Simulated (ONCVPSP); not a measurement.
# Pseudopotential generation for Sn

- system: tin (Sn, Z = 50), core [Kr], reference valence 4d10 5s1 5p3, valence charge 14.
- method: ONCV potential, PBEsol, scalar-relativistic, made with ONCVPSP 4.0.1

### What the run reported

```tsv
quantity	value
outcome	ended with an error
hardware	1 CPU thread, shared host
```

### What went wrong

The generator stopped with the message “ERROR pspot: first pseudo wave function has node, program will stop”. In words: the optimised pseudo-wave of the first projector has a node, so the radial equation cannot be inverted for a potential. It was at work on the s channel when it stopped.

### The input
```
# ATOM AND REFERENCE CONFIGURATION
# atsym  z   nc   nv     iexc    psfile
  Sn 50.00    8    3  -116133      upf
#
#   n    l    f
    1    0    2.00
    2    0    2.00
    2    1    6.00
    3    0    2.00
    3    1    6.00
    3    2   10.00
    4    0    2.00
    4    1    6.00
    4    2   10.00
    5    0    1.00
    5    1    3.00
#
# PSEUDOPOTENTIAL AND OPTIMIZATION
# lmax
    2
#
#   l,   rc,      ep,       ncon, nbas, qcut
    0    1.90    0.00    4    9    3.90
    1    2.25    0.00    3    7    4.40
    2    1.70    0.00    3    8   10.10
#
# LOCAL POTENTIAL
# lloc, lpopt,  rc(5),   dvloc0
    2    5    1.70    0.00
#
# VANDERBILT-KLEINMAN-BYLANDER PROJECTORs
# l, nproj, debl
    0    2    0.40
    1    2    3.60
    2    0    0.80
#
# MODEL CORE CHARGE
# icmod, fcfact, rcfact
    2    0.65    0.70
#
# LOG DERIVATIVE ANALYSIS
# epsh1, epsh2, depsh
   -3.00    5.00    0.02
#
# OUTPUT GRID
# rlmax, drl
    6.00    0.01
#
# TEST CONFIGURATIONS
# ncnf
    4
# nvcnf
#   n    l    f
    3
    4    2   10.00
    5    0    2.00
    5    1    2.00
#
    3
    4    2   10.00
    5    0    2.00
    5    1    1.00
#
    3
    4    2   10.00
    5    0    2.00
    5    1    0.00
#
    3
    4    2   10.00
    5    0    1.00
    5    1    2.00
#
```

Launched with:
```bash
oncvpsp.x < Sn.dat > Sn.out
```

### Log (extracts)
```
ONCVPSP  (Optimized Norm-Conservinng Vanderbilt PSeudopotential)
scalar-relativistic version 4.0.1

#   n    l    f        energy (Ha)
    1    0    2.00    -1.0657507E+03
    2    0    2.00    -1.6094663E+02
    2    1    6.00    -1.4451208E+02
    3    0    2.00    -3.1095068E+01
    3    1    6.00    -2.5725434E+01
    3    2   10.00    -1.7453329E+01
    4    0    2.00    -4.9719804E+00
    4    1    6.00    -3.3481686E+00
    4    2   10.00    -1.0022632E+00
    5    0    1.00    -4.2129580E-01
    5    1    3.00    -1.5935141E-01

Reference configufation results
  iterations    25
  all-electron total energy (Ha)   -6.17419517D+03

Begin loop to  construct optimized pseudo wave functions
and semi-local pseudopoentials for all angular momenta

WARNING wellstate: negative energy specified for n= 6 l=  0
WARNING scattering state with energy  0.25000000
WARNING will be used for the first projector

   Wellstate for l =  0  n =  6
     eigenvalue =   0.2500
     asymptotic potential =   0.7500
     half-point radius =  5.8455

Calculating optimized projector #   1

 for l=   0

    Fraction of norm inside rc  0.311582
    Optimizing pswf for qcut=   3.90 a_B^-1,  ecut=   7.60 Ha
    Residual kinetic energy error=  1.70D-04 Ha
 ERROR pspot:  first pseudo wave function has node,          program will stop
 ERROR pspot: try changing psp parameters for this l
```

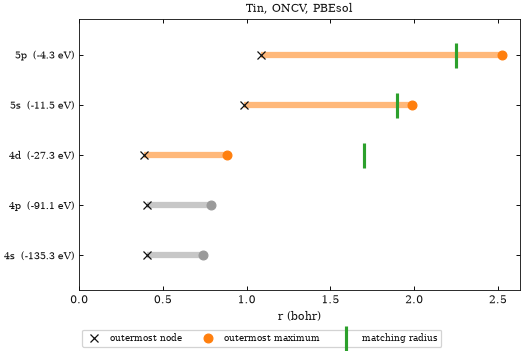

Outer shells of the all-electron reference atom: each bar runs from the outermost node (or the nucleus) to the outermost maximum of u(r); the tick is the radius chosen for the pseudo-wave. Shells without a tick have no pseudo-wave of their own. Levels, nodes and maxima are from ld1.x, scalar-relativistic.

- Radii against the shells: 4d: 1.70 bohr, outside the maximum; 5s: 1.90 bohr, between node and maximum; 5p: 2.25 bohr, between node and maximum.

Cost: the ONCVPSP run behind this lasted 0.38 s of wall time on one thread (processor not recorded).
